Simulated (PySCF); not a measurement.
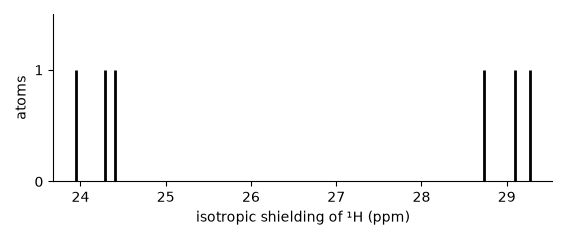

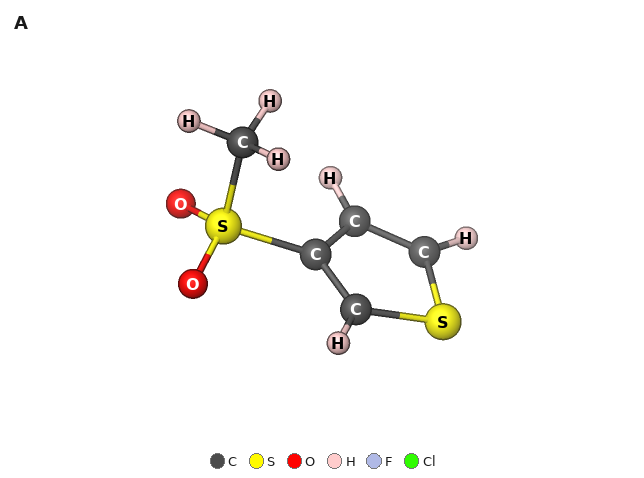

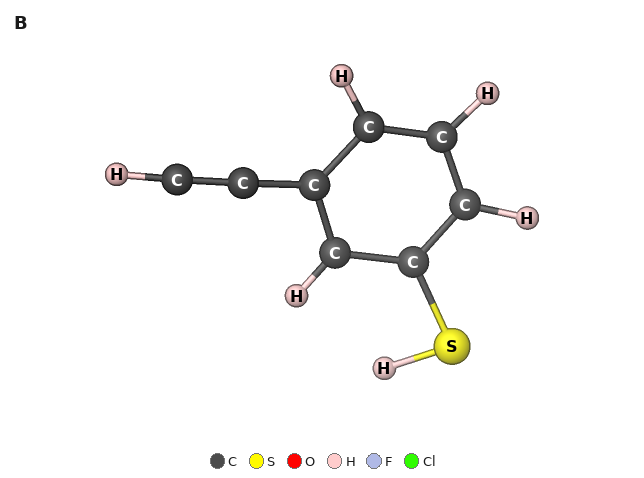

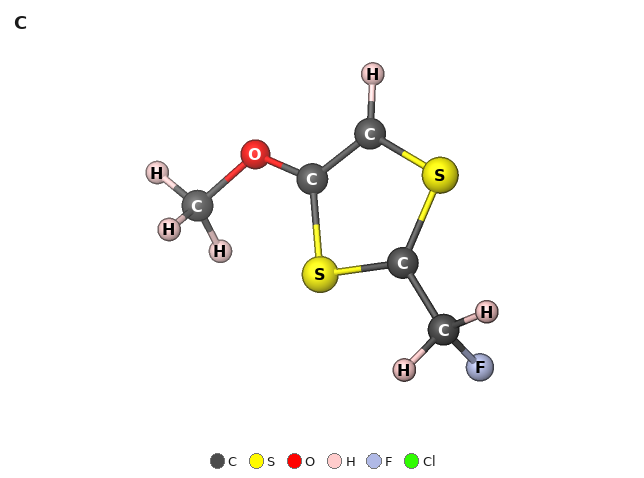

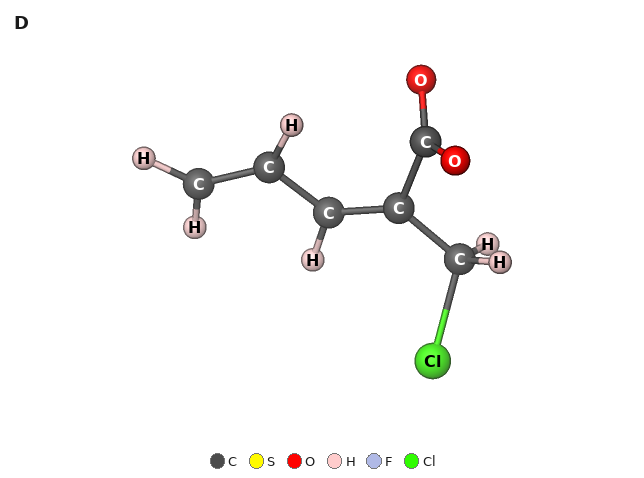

The sticks are computed shieldings of one of the molecules, for one fixed geometry (GFN2-xTB) with near-equal lines merged to their mean. Low shielding means a high chemical shift. Method: GIAO PBE0/pcSseg-1 NMR shielding, non-relativistic, gas phase (PySCF 2.14.0).

Which molecule gives this pattern?

Answer. A, `CS(=O)(=O)c1ccsc1`. Its 6 H atoms give lines at 23.95, 24.29, 24.41, 28.74, 29.09, 29.27 ppm.

Timing: 4 timed runs behind this (PBE0/pcSseg-1 NMR shielding; inputs of 15 atoms) took 23 to 39 s of wall time each, on one thread of Arm Neoverse V1 or Arm Neoverse V2. The hosts were shared, so the times are rough.
